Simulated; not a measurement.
# In₂Se₃ quintuple layer, 2 layers: how its atoms lie

In₂Se₃ quintuple layer, 2 layers; a = 4.000 Å in the plane. The atoms were relaxed with PBE with D3(BJ) dispersion.

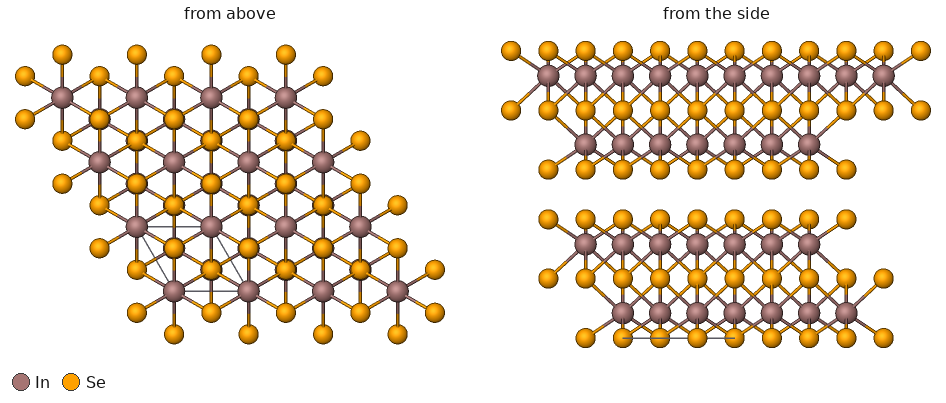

Two layers lie on one another. The gap between them, from the highest nuclei of one to the lowest of the next, measures 2.67 Å, and no bonds cross it. The closest atoms on its two sides are 3.53 Å apart. Each In has six Se neighbours, 2.67–2.97 Å away, at the corners of a distorted octahedron. Seen from above, the upper and lower neighbours of In show at different places, turned by about 60°, which tells the octahedron from a prism.

The run (relaxation of atoms, PBE-D3(BJ), In2Se3, 10 atoms, k-mesh 12×12×1, cutoff 420 eV) took 6.2 min on 4 threads of Arm Neoverse N1, shared host.
